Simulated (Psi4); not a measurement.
# Single-point calculation, with input and output: SiH3 (charge +1)

SiH3, charge +1, computed with r2SCAN/def2-SVP, RKS, dispersion D4 (Psi4 1.11).

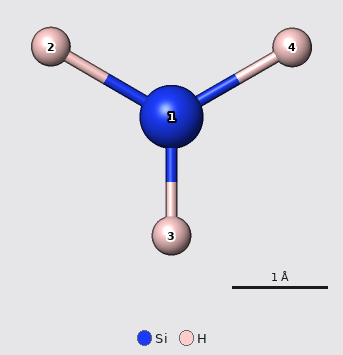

*The structure as given in the input (ball-and-stick view, seen on its broad side; atoms are numbered from 1 in the order of the input).*

Bond lengths as drawn: H–Si 1.25 to 1.47 Å.

The input (job.in):
```
memory 1.6 GB

molecule {
  1 1
  Si    -0.03356154    -0.41589470    -0.00280624
  H      1.26449134     0.86042632     2.10045893
  H     -0.22374357    -2.77260617    -0.01870829
  H     -1.10787084     1.08020147    -2.08736313
  units bohr
  symmetry c1
}

set basis def2-SVP

energy_value, wavefunction = energy("r2scan-d4", return_wfn=True)
print_variables()
```

Machine: 1 thread of Intel Xeon @ 2.50GHz (Skylake/Cascade Lake), 189 GiB of memory available, shared host.

Launched with:
```bash
psi4 -n 1 job.in job.out
```

Log:
```
Psi4 1.11 release

   => Loading Basis Set <=

    Name: DEF2-SVP
    Role: ORBITAL
    Keyword: BASIS

   => R2SCAN-D4(BJ,EEQ)ATM: Empirical Dispersion <=

        a1 =       0.515592
        a2 =       5.773429
       alp =      16.000000
        s6 =       1.000000
        s8 =       0.601875
        s9 =       1.000000
        ga =       3.000000
        gc =       2.000000
        wf =       6.000000

         ---------------------------------------------------------
                                   SCF
                              RKS Reference
                        1 Threads,   1525 MiB Core
         ---------------------------------------------------------

  ==> Geometry <==

    Molecular point group: c1
    Full point group: C1

    Geometry (in Bohr), charge = 1, multiplicity = 1:

       Center              X                  Y                   Z               Mass
    ------------   -----------------  -----------------  -----------------  -----------------
         SI          -0.001091088129    -0.013514619444    -0.000091230716    27.976926534650
         H            1.296961791871     1.262806400556     2.103173939284     1.007825032230
         H           -0.191273118129    -2.370226089444    -0.015993280716     1.007825032230
         H           -1.075400388129     1.482581550556    -2.084648120716     1.007825032230

  Running in c1 symmetry.

  Rotational constants: A =      6.31873  B =      5.14617  C =      2.83624 [cm^-1]
  Rotational constants: A = 189430.75007  B = 154278.35488  C =  85028.48503 [MHz]
  Nuclear repulsion =   16.642790123498575

  Charge       = 1
  Multiplicity = 1
  Electrons    = 16
  Nalpha       = 8
  Nbeta        = 8

  ==> Algorithm <==

  SCF Algorithm Type is DF.
  DIIS enabled.
  MOM disabled.
  Fractional occupation disabled.
  Guess Type is SAD.
  Energy threshold   = 1.00e-06
  Density threshold  = 1.00e-06
  Integral threshold = 1.00e-12

  ==> Primary Basis <==

  Basis Set: DEF2-SVP
    Blend: DEF2-SVP
    Number of shells: 17
    Number of basis functions: 33
    Number of Cartesian functions: 34
    Spherical Harmonics?: true
    Max angular momentum: 2

  ==> DFT Potential <==

   => LibXC <=

    Version 7.1.2

   => Composite Functional: R2SCAN-D4BJEEQATM <=

    r2SCAN Meta-GGA XC Functional  (0.1021/acs.jpclett.0c02405)

    Deriv               =              1
    GGA                 =           TRUE
    Meta                =           TRUE

    Exchange Hybrid     =          FALSE
    MP2 Hybrid          =          FALSE

   => Exchange Functionals <=

    1.0000   XC_MGGA_X_R2SCAN

   => Correlation Functionals <=

    1.0000   XC_MGGA_C_R2SCAN

   => LibXC Density Thresholds  <==

    XC_MGGA_C_R2SCAN:  1.00E-15
    XC_MGGA_X_R2SCAN:  1.00E-11

   => Molecular Quadrature <=

    Radial Scheme          =       TREUTLER
    Pruning Scheme         =           NONE
    Nuclear Scheme         =       TREUTLER

    Blocking Scheme        =         OCTREE
    BS radius alpha        =              1
    Pruning alpha          =              1
    Radial Points          =             75
    Spherical Points       =            302
    Total Points           =          87207
    Total Blocks           =            709
    Max Points             =            256
    Max Functions          =             33
    Weights Tolerance      =       1.00E-15

   => Loading Basis Set <=

    Name: (DEF2-SVP AUX)
    Role: JKFIT
    Keyword: DF_BASIS_SCF

  ==> Integral Setup <==

  DFHelper Memory: AOs need 0.002 GiB; user supplied 0.918 GiB.
  SCF_SUBTYPE=INCORE selected. In-core MEM_DF algorithm will be used.
  Using in-core AOs.

  ==> MemDFJK: Density-Fitted J/K Matrices <==

    J tasked:                   Yes
    K tasked:                    No
    wK tasked:                   No
    Memory [MiB]:               940
    Algorithm:                 Core
    Schwarz Cutoff:           1E-12
    Mask sparsity (%):       0.0000
    Fitting Condition:        1E-10

   => Auxiliary Basis Set <=

  Basis Set: (DEF2-SVP AUX)
    Blend: DEF2-UNIVERSAL-JKFIT
    Number of shells: 56
    Number of basis functions: 182
    Number of Cartesian functions: 215
    Spherical Harmonics?: true
    Max angular momentum: 4

  Cached 100.0% of DFT collocation blocks in 0.199 [GiB].

  Minimum eigenvalue in the overlap matrix is 2.3766172111E-02.
  Reciprocal condition number of the overlap matrix is 6.0691479172E-03.
    Using symmetric orthogonalization.

  ==> Pre-Iterations <==

  SCF Guess: Superposition of Atomic Densities via on-the-fly atomic UHF (no occupation information).

   -------------------------
    Irrep   Nso     Nmo
   -------------------------
     A         33      33
   -------------------------
    Total      33      33
   -------------------------

  ==> Iterations <==

                           Total Energy        Delta E     RMS |[F,P]|

   @DF-RKS iter SAD:  -290.83102181359328   -2.90831e+02   0.00000e+00
   @DF-RKS iter   1:  -290.76821018403984    6.28116e-02   2.77231e-03 DIIS/ADIIS
   @DF-RKS iter   2:  -290.77304237500294   -4.83219e-03   6.83878e-04 DIIS/ADIIS
   @DF-RKS iter   3:  -290.77344449339444   -4.02118e-04   1.67491e-04 DIIS/ADIIS
   @DF-RKS iter   4:  -290.77346912490412   -2.46315e-05   7.89495e-06 DIIS
   @DF-RKS iter   5:  -290.77346918316522   -5.82611e-08   3.28488e-06 DIIS
   @DF-RKS iter   6:  -290.77346919301743   -9.85222e-09   1.51532e-07 DIIS
  Energy and wave function converged.

  ==> Post-Iterations <==

   Electrons on quadrature grid:
      Ntotal   =   15.9999997519 ; deviation = -2.481e-07

    Orbital Energies [Eh]
    ---------------------

    Doubly Occupied:

       1A    -66.150086     2A     -5.547247     3A     -3.900987
       4A     -3.886848     5A     -3.886074     6A     -0.803951
       7A     -0.635325     8A     -0.613305

    Virtual:

       9A     -0.402835    10A     -0.221198    11A     -0.197717
      12A     -0.172683    13A     -0.056677    14A      0.076539
      15A      0.078792    16A      0.106991    17A      0.114235
      18A      0.174500    19A      0.280875    20A      0.305396
      21A      0.317866    22A      0.455884    23A      0.572269
      24A      0.735343    25A      1.066059    26A      1.237542
      27A      1.312076    28A      1.376470    29A      1.452906
      30A      1.539178    31A      1.755909    32A      2.017604
      33A      2.144754

    Final Occupation by Irrep:
              A
    DOCC [     8 ]
    NA   [     8 ]
    NB   [     8 ]

  @DF-RKS Final Energy:  -290.77346919301743

   => Energetics <=

    Nuclear Repulsion Energy =             16.6427901234985747
    One-Electron Energy =                -430.1175255324623095
    Two-Electron Energy =                 144.4432729438515253
    DFT Exchange-Correlation Energy =     -21.7418640926496423
    Empirical Dispersion Energy =          -0.0001426352556155
    VV10 Nonlocal Energy =                  0.0000000000000000
    Total Energy =                       -290.7734691930174336

Computation Completed

Properties will be evaluated at   0.000000,   0.000000,   0.000000 [a0]

Properties computed using the SCF density matrix

 Multipole Moments:

 ------------------------------------------------------------------------------------
     Multipole            Electronic (a.u.)      Nuclear  (a.u.)        Total (a.u.)
 ------------------------------------------------------------------------------------

 L = 1.  Multiply by 2.5417464519 to convert [e a0] to [Debye]
 Dipole X            :         -0.0149065            0.0150131            0.0001066
 Dipole Y            :         -0.1845639            0.1859572            0.0013932
 Dipole Z            :         -0.0012521            0.0012553            0.0000032
 Magnitude           :                                                    0.0013973

 ------------------------------------------------------------------------------------

	total time  =          7 seconds =       0.12 minutes

  Variable Map:
  ----------------------------------------------------------------------------
  "CURRENT ENERGY"                                    =>    -290.773469193017
  "CURRENT REFERENCE ENERGY"                          =>    -290.773469193017
  "DD SOLVATION ENERGY"                               =>       0.000000000000
  "DFT FUNCTIONAL TOTAL ENERGY"                       =>    -290.773326557762
  "DFT TOTAL ENERGY"                                  =>    -290.773469193017
  "DFT VV10 ENERGY"                                   =>       0.000000000000
  "DFT XC ENERGY"                                     =>     -21.741864092650
  "DISPERSION CORRECTION ENERGY"                      =>      -0.000142635256
  "GRID ELECTRONS ALPHA"                              =>       7.999999875971
  "GRID ELECTRONS BETA"                               =>       7.999999875971
  "GRID ELECTRONS TOTAL"                              =>      15.999999751943
  "NUCLEAR REPULSION ENERGY"                          =>      16.642790123499
  "ONE-ELECTRON ENERGY"                               =>    -430.117525532462
  "PCM POLARIZATION ENERGY"                           =>       0.000000000000
  "PE ENERGY"                                         =>       0.000000000000
  "R2SCAN-D4(BJ,EEQ)ATM DISPERSION CORRECTION ENERGY" =>      -0.000142635256
  "SCF ITERATION ENERGY"                              =>    -290.773469193017
  "SCF ITERATIONS"                                    =>       6.000000000000
  "SCF TOTAL ENERGY"                                  =>    -290.773469193017
  "TWO-ELECTRON ENERGY"                               =>     144.443272943852
  "XC GRID RADIAL POINTS"                             =>      75.000000000000
  "XC GRID SPHERICAL POINTS"                          =>     302.000000000000
  "XC GRID TOTAL POINTS"                              =>   87207.000000000000

  Array Variable Map:
  ----------------------------------------------------------------------------
  "CURRENT DIPOLE"                                    =>       0.000106576396 ... 0.000003218773 1 by 3
  "SCF DIPOLE"                                        =>       0.000106576396 ... 0.000003218773 1 by 3
  "SCF TOTAL ENERGIES"                                =>    -290.831021813593 ... -290.773469193017 1 by 7

    Psi4 run time: 0:00:07.57
```

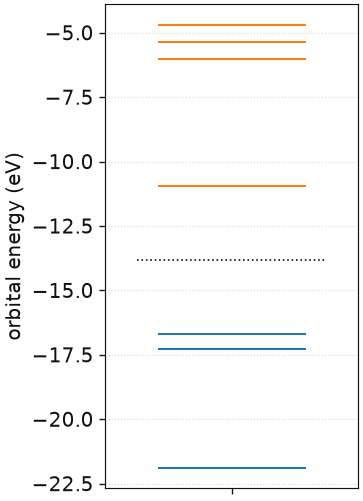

*Orbital energies near the frontier; the dotted line parts filled from empty levels, and levels within 0.02 eV of each other stand side by side.*

Highest filled −16.69 eV, lowest empty −10.96 eV, 5.73 eV apart.

Results in brief:

```tsv
quantity	value
outcome	converged
total energy	−290.773469 hartree
dispersion energy	−0.000143 hartree
basis functions	33
HOMO	−16.69 eV
LUMO	−10.96 eV
wall time	11 s
peak memory	0.41 GiB
```
